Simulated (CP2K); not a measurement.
# NEXAFS of pyrrole from linear-response TDDFT, part 2 of 3

Wanted: line positions and strengths at the C K edge of pyrrole.

CP2K 2026.2; core excitations of pyrrole by linear-response TDDFT with core-valence separation.

So far. Step 2 (Geometry): The optimisation converged. Bond lengths (Å): C1–C2 1.426, C1–C5 1.384, C2–C3 1.384, C3–N4 1.378, N4–C5 1.378, C–H 1.084, N–H 1.012. Step 4 (GW2X correction, C K edge): Against PBEh(45%) in aug-cc-pVDZ, the leading lines move by +5.82 eV (C1, to 288.07) and +5.68 eV (C3, to 288.35).

### 5. Another functional, C K edge

Level of this step: core excitations by linear-response TDDFT with core-valence separation, all-electron GAPW, PBE0 (CP2K).

Changed: functional from PBEh(45%) to PBE0.

Input file run.inp:

```
&GLOBAL
  PROJECT mol
  RUN_TYPE ENERGY
  PRINT_LEVEL LOW
  PREFERRED_DIAG_LIBRARY SCALAPACK
&END GLOBAL
&FORCE_EVAL
  &DFT
    BASIS_SET_FILE_NAME EMSL_BASIS_SETS
    POTENTIAL_FILE_NAME POTENTIAL
    AUTO_BASIS RI_XAS MEDIUM
    CHARGE 0
    &MGRID
      CUTOFF 300
      REL_CUTOFF 50
      NGRIDS 5
    &END MGRID
    &QS
      METHOD GAPW
    &END QS
    &POISSON
      PERIODIC NONE
      PSOLVER WAVELET
    &END POISSON
    &SCF
      SCF_GUESS ATOMIC
      EPS_SCF 1.0E-07
      MAX_SCF 60
    &END SCF
    &XC
      &XC_FUNCTIONAL
        &HYB_GGA_XC_PBEH
        &END HYB_GGA_XC_PBEH
      &END XC_FUNCTIONAL
      &HF
        FRACTION 0.25
        &MEMORY
          MAX_MEMORY 6000
        &END MEMORY
      &END HF
    &END XC
    &XAS_TDP
      &DONOR_STATES
        DEFINE_EXCITED BY_INDEX
        ATOM_LIST 1 3
        STATE_TYPES 1s 1s
        N_SEARCH 5
        LOCALIZE
      &END DONOR_STATES
      TAMM_DANCOFF T
      N_EXCITED 30
      GRID C 150 200
      &KERNEL
        RI_REGION 3
        &XC_FUNCTIONAL
          &HYB_GGA_XC_PBEH
          &END HYB_GGA_XC_PBEH
        &END XC_FUNCTIONAL
        &EXACT_EXCHANGE
          FRACTION 0.25
        &END EXACT_EXCHANGE
      &END KERNEL
    &END XAS_TDP
    &LOCALIZE
    &END LOCALIZE
  &END DFT
  &SUBSYS
    &CELL
      ABC 13 13 13
      PERIODIC NONE
    &END CELL
    &TOPOLOGY
      &CENTER_COORDINATES
      &END CENTER_COORDINATES
    &END TOPOLOGY
    &COORD
      C    -0.007275   -1.118229    0.435563
      C    -1.148886   -0.325527    0.118657
      C    -0.692377    0.893290   -0.353260
      N     0.684763    0.854342   -0.332190
      C     1.116965   -0.363419    0.147755
      H    -0.005592   -2.129200    0.828340
      H    -2.189299   -0.613909    0.221669
      H    -1.222894    1.773121   -0.697724
      H     1.291164    1.613992   -0.614391
      H     2.173430   -0.584459    0.245581
    &END COORD
    &KIND C
      BASIS_SET aug-cc-pVDZ
      POTENTIAL ALL
    &END KIND
    &KIND N
      BASIS_SET aug-cc-pVDZ
      POTENTIAL ALL
    &END KIND
    &KIND H
      BASIS_SET aug-cc-pVDZ
      POTENTIAL ALL
    &END KIND
  &END SUBSYS
&END FORCE_EVAL
```

Launch:

```sh
$ OMP_NUM_THREADS=4 cp2k.psmp -i run.inp -o run.out
```

Numbers of over 12 decimals in the logs are rounded to 6 here.

Log:

```text
 [... SCF ...]
 Total energy:                                              -209.950683
 [...]
  # Start of calculations for donor state of type 1s for atom   1 of kind C
    The following localized MO(s) have been associated with the donor state(s)
    based on the overlap with the components of a minimal STO basis:
                                             Spin   MO index     overlap(sum)
                                                1          4          0.97779
[...]
Mulliken population analysis retricted to the associated MO(s) yields:
                                                  Spin  MO index     charge
                                                     1         2      0.984
    Calculations done:
    First singlet XAS excitation energy (eV):                277.152610
  !===========================================================================!
  !     End of TDDFPT driven X-rays absorption spectroscopy calculations      !
  !===========================================================================!
 ENERGY| Total FORCE_EVAL ( QS ) energy [hartree]           -209.950683
```

The job ended after 42 s (4 threads of Arm Neoverse V1, shared host; peak memory 1.8 GiB).

Against PBEh(45%) in aug-cc-pVDZ, the leading lines move by -5.64 eV (C1, to 276.61) and -5.52 eV (C3, to 277.15); the strength of C1's goes from 0.0493 to 0.0306. The next line of C1 over the strength cut lies 0.91 eV higher, against 1.56.

### 6. GW2X on another functional, C K edge

Changed: functional from PBEh(45%) to PBE0 and GW2X switched on. The orbitals of the earlier run with this functional and basis are copied in, so most of the SCF is skipped.

Input file run.inp:

```
&GLOBAL
  PROJECT mol
  RUN_TYPE ENERGY
  PRINT_LEVEL LOW
  PREFERRED_DIAG_LIBRARY SCALAPACK
&END GLOBAL
&FORCE_EVAL
  &DFT
    BASIS_SET_FILE_NAME EMSL_BASIS_SETS
    POTENTIAL_FILE_NAME POTENTIAL
    AUTO_BASIS RI_XAS MEDIUM
    CHARGE 0
    &MGRID
      CUTOFF 300
      REL_CUTOFF 50
      NGRIDS 5
    &END MGRID
    &QS
      METHOD GAPW
    &END QS
    &POISSON
      PERIODIC NONE
      PSOLVER WAVELET
    &END POISSON
    &SCF
      SCF_GUESS RESTART
      EPS_SCF 1.0E-07
      MAX_SCF 60
    &END SCF
    &XC
      &XC_FUNCTIONAL
        &HYB_GGA_XC_PBEH
        &END HYB_GGA_XC_PBEH
      &END XC_FUNCTIONAL
      &HF
        FRACTION 0.25
        &MEMORY
          MAX_MEMORY 6000
        &END MEMORY
      &END HF
    &END XC
    &XAS_TDP
      &DONOR_STATES
        DEFINE_EXCITED BY_INDEX
        ATOM_LIST 1 3
        STATE_TYPES 1s 1s
        N_SEARCH 5
        LOCALIZE
      &END DONOR_STATES
      TAMM_DANCOFF T
      N_EXCITED 30
      GRID C 150 200
      &KERNEL
        RI_REGION 3
        &XC_FUNCTIONAL
          &HYB_GGA_XC_PBEH
          &END HYB_GGA_XC_PBEH
        &END XC_FUNCTIONAL
        &EXACT_EXCHANGE
          FRACTION 0.25
        &END EXACT_EXCHANGE
      &END KERNEL
      &GW2X
      &END GW2X
    &END XAS_TDP
    &LOCALIZE
    &END LOCALIZE
  &END DFT
  &SUBSYS
    &CELL
      ABC 13 13 13
      PERIODIC NONE
    &END CELL
    &TOPOLOGY
      &CENTER_COORDINATES
      &END CENTER_COORDINATES
    &END TOPOLOGY
    &COORD
      C    -0.007275   -1.118229    0.435563
      C    -1.148886   -0.325527    0.118657
      C    -0.692377    0.893290   -0.353260
      N     0.684763    0.854342   -0.332190
      C     1.116965   -0.363419    0.147755
      H    -0.005592   -2.129200    0.828340
      H    -2.189299   -0.613909    0.221669
      H    -1.222894    1.773121   -0.697724
      H     1.291164    1.613992   -0.614391
      H     2.173430   -0.584459    0.245581
    &END COORD
    &KIND C
      BASIS_SET aug-cc-pVDZ
      POTENTIAL ALL
    &END KIND
    &KIND N
      BASIS_SET aug-cc-pVDZ
      POTENTIAL ALL
    &END KIND
    &KIND H
      BASIS_SET aug-cc-pVDZ
      POTENTIAL ALL
    &END KIND
  &END SUBSYS
&END FORCE_EVAL
```

Log:

```text
 [... SCF ...]
 Total energy:                                              -209.950683
 [...]
  # Start of calculations for donor state of type 1s for atom   1 of kind C
    The following localized MO(s) have been associated with the donor state(s)
    based on the overlap with the components of a minimal STO basis:
                                             Spin   MO index     overlap(sum)
                                                1          4          0.97779
[...]
4                        0.000006
      Final GW2X shift for this donor MO (eV):  12.884361
    Calculations done:
    First singlet XAS excitation energy (eV):                290.036970
    Ionization potentials for XPS (GW2X):                    291.905105
  !===========================================================================!
  !     End of TDDFPT driven X-rays absorption spectroscopy calculations      !
  !===========================================================================!
 ENERGY| Total FORCE_EVAL ( QS ) energy [hartree]           -208.817913
```

Elapsed: 17 s, on 4 threads; peak memory 1.8 GiB; 44 s of CPU time.

The closing ENERGY line (-208.818 Ha) differs from the SCF total energy (-209.951 Ha); it is printed after the GW2X step and isn't used here.

Against PBEh(45%) in aug-cc-pVDZ, the leading lines move by +7.42 eV (C1, to 289.67) and +7.37 eV (C3, to 290.04). The next line of C1 over the strength cut lies 0.92 eV higher, against 1.56.

```
atom  GW2X shift (eV)  core ionisation energy (eV)  leading line (eV)  term value (eV)
  C1            13.06                       291.12             289.67             1.45
  C3            12.88                       291.91             290.04             1.87
```

### 7. Another basis, C K edge

Changed: basis from aug-cc-pVDZ to aug-pc-1.

Input file run.inp:

```
&GLOBAL
  PROJECT mol
  RUN_TYPE ENERGY
  PRINT_LEVEL LOW
  PREFERRED_DIAG_LIBRARY SCALAPACK
&END GLOBAL
&FORCE_EVAL
  &DFT
    BASIS_SET_FILE_NAME EMSL_BASIS_SETS
    POTENTIAL_FILE_NAME POTENTIAL
    AUTO_BASIS RI_XAS MEDIUM
    CHARGE 0
    &MGRID
      CUTOFF 300
      REL_CUTOFF 50
      NGRIDS 5
    &END MGRID
    &QS
      METHOD GAPW
    &END QS
    &POISSON
      PERIODIC NONE
      PSOLVER WAVELET
    &END POISSON
    &SCF
      SCF_GUESS ATOMIC
      EPS_SCF 1.0E-07
      MAX_SCF 60
    &END SCF
    &XC
      &XC_FUNCTIONAL
        &HYB_GGA_XC_PBEH
          _BETA 0.45
        &END HYB_GGA_XC_PBEH
      &END XC_FUNCTIONAL
      &HF
        FRACTION 0.45
        &MEMORY
          MAX_MEMORY 6000
        &END MEMORY
      &END HF
    &END XC
    &XAS_TDP
      &DONOR_STATES
        DEFINE_EXCITED BY_INDEX
        ATOM_LIST 1 3
        STATE_TYPES 1s 1s
        N_SEARCH 5
        LOCALIZE
      &END DONOR_STATES
      TAMM_DANCOFF T
      N_EXCITED 30
      GRID C 150 200
      &KERNEL
        RI_REGION 3
        &XC_FUNCTIONAL
          &HYB_GGA_XC_PBEH
            _BETA 0.45
          &END HYB_GGA_XC_PBEH
        &END XC_FUNCTIONAL
        &EXACT_EXCHANGE
          FRACTION 0.45
        &END EXACT_EXCHANGE
      &END KERNEL
    &END XAS_TDP
    &LOCALIZE
    &END LOCALIZE
  &END DFT
  &SUBSYS
    &CELL
      ABC 13 13 13
      PERIODIC NONE
    &END CELL
    &TOPOLOGY
      &CENTER_COORDINATES
      &END CENTER_COORDINATES
    &END TOPOLOGY
    &COORD
      C    -0.007275   -1.118229    0.435563
      C    -1.148886   -0.325527    0.118657
      C    -0.692377    0.893290   -0.353260
      N     0.684763    0.854342   -0.332190
      C     1.116965   -0.363419    0.147755
      H    -0.005592   -2.129200    0.828340
      H    -2.189299   -0.613909    0.221669
      H    -1.222894    1.773121   -0.697724
      H     1.291164    1.613992   -0.614391
      H     2.173430   -0.584459    0.245581
    &END COORD
    &KIND C
      BASIS_SET aug-pc-1
      POTENTIAL ALL
    &END KIND
    &KIND N
      BASIS_SET aug-pc-1
      POTENTIAL ALL
    &END KIND
    &KIND H
      BASIS_SET aug-pc-1
      POTENTIAL ALL
    &END KIND
  &END SUBSYS
&END FORCE_EVAL
```

Log:

```text
 [... SCF ...]
 Total energy:                                              -209.907348
 [...]
  # Start of calculations for donor state of type 1s for atom   1 of kind C
    The following localized MO(s) have been associated with the donor state(s)
    based on the overlap with the components of a minimal STO basis:
                                             Spin   MO index     overlap(sum)
                                                1          4          0.98898
[...]
Mulliken population analysis retricted to the associated MO(s) yields:
                                                  Spin  MO index     charge
                                                     1         2      0.992
    Calculations done:
    First singlet XAS excitation energy (eV):                282.404944
  !===========================================================================!
  !     End of TDDFPT driven X-rays absorption spectroscopy calculations      !
  !===========================================================================!
 ENERGY| Total FORCE_EVAL ( QS ) energy [hartree]           -209.907348
```

Elapsed: 46 s, on 4 threads; peak memory 1.8 GiB.

Against PBEh(45%) in aug-cc-pVDZ, the leading lines move by -0.27 eV (C1, to 281.98) and -0.27 eV (C3, to 282.40); the strength of C1's goes from 0.0493 to 0.0518.

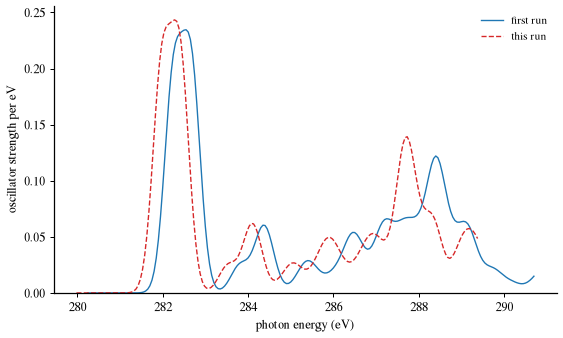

This run beside the first.

### 8. Full TDDFT, C K edge

Changed: the Tamm–Dancoff approximation dropped. The orbitals of the earlier run with this functional and basis are copied in, so most of the SCF is skipped.

Input file run.inp:

```
&GLOBAL
  PROJECT mol
  RUN_TYPE ENERGY
  PRINT_LEVEL LOW
  PREFERRED_DIAG_LIBRARY SCALAPACK
&END GLOBAL
&FORCE_EVAL
  &DFT
    BASIS_SET_FILE_NAME EMSL_BASIS_SETS
    POTENTIAL_FILE_NAME POTENTIAL
    AUTO_BASIS RI_XAS MEDIUM
    CHARGE 0
    &MGRID
      CUTOFF 300
      REL_CUTOFF 50
      NGRIDS 5
    &END MGRID
    &QS
      METHOD GAPW
    &END QS
    &POISSON
      PERIODIC NONE
      PSOLVER WAVELET
    &END POISSON
    &SCF
      SCF_GUESS RESTART
      EPS_SCF 1.0E-07
      MAX_SCF 60
    &END SCF
    &XC
      &XC_FUNCTIONAL
        &HYB_GGA_XC_PBEH
          _BETA 0.45
        &END HYB_GGA_XC_PBEH
      &END XC_FUNCTIONAL
      &HF
        FRACTION 0.45
        &MEMORY
          MAX_MEMORY 6000
        &END MEMORY
      &END HF
    &END XC
    &XAS_TDP
      &DONOR_STATES
        DEFINE_EXCITED BY_INDEX
        ATOM_LIST 1 3
        STATE_TYPES 1s 1s
        N_SEARCH 5
        LOCALIZE
      &END DONOR_STATES
      TAMM_DANCOFF F
      N_EXCITED 30
      GRID C 150 200
      &KERNEL
        RI_REGION 3
        &XC_FUNCTIONAL
          &HYB_GGA_XC_PBEH
            _BETA 0.45
          &END HYB_GGA_XC_PBEH
        &END XC_FUNCTIONAL
        &EXACT_EXCHANGE
          FRACTION 0.45
        &END EXACT_EXCHANGE
      &END KERNEL
    &END XAS_TDP
    &LOCALIZE
    &END LOCALIZE
  &END DFT
  &SUBSYS
    &CELL
      ABC 13 13 13
      PERIODIC NONE
    &END CELL
    &TOPOLOGY
      &CENTER_COORDINATES
      &END CENTER_COORDINATES
    &END TOPOLOGY
    &COORD
      C    -0.007275   -1.118229    0.435563
      C    -1.148886   -0.325527    0.118657
      C    -0.692377    0.893290   -0.353260
      N     0.684763    0.854342   -0.332190
      C     1.116965   -0.363419    0.147755
      H    -0.005592   -2.129200    0.828340
      H    -2.189299   -0.613909    0.221669
      H    -1.222894    1.773121   -0.697724
      H     1.291164    1.613992   -0.614391
      H     2.173430   -0.584459    0.245581
    &END COORD
    &KIND C
      BASIS_SET aug-cc-pVDZ
      POTENTIAL ALL
    &END KIND
    &KIND N
      BASIS_SET aug-cc-pVDZ
      POTENTIAL ALL
    &END KIND
    &KIND H
      BASIS_SET aug-cc-pVDZ
      POTENTIAL ALL
    &END KIND
  &END SUBSYS
&END FORCE_EVAL
```

Log:

```text
 [... SCF ...]
 Total energy:                                              -209.968984
 [...]
  # Start of calculations for donor state of type 1s for atom   1 of kind C
    The following localized MO(s) have been associated with the donor state(s)
    based on the overlap with the components of a minimal STO basis:
                                             Spin   MO index     overlap(sum)
                                                1          4          0.98155
[...]
Mulliken population analysis retricted to the associated MO(s) yields:
                                                  Spin  MO index     charge
                                                     1         2      0.987
    Calculations done:
    First singlet XAS excitation energy (eV):                282.671078
  !===========================================================================!
  !     End of TDDFPT driven X-rays absorption spectroscopy calculations      !
  !===========================================================================!
 ENERGY| Total FORCE_EVAL ( QS ) energy [hartree]           -209.968984
```

It took 16 s on 4 threads; peak memory 1.8 GiB.

Against PBEh(45%) in aug-cc-pVDZ, the leading lines stay where they were.

[end of part 2 of 3]

[Banner, clock and machine lines of the logs are left out without a mark of their own.]

[Logs are printed without paths, hosts, clocks, repeated set-up lines and the standing remarks that a program may print on its own settings, such as how far it seeks lower states.]

[Hosts, paths, dates, database ids (printed as entryN), source tags and the programs' standing remarks are cut or masked in the printed files.]
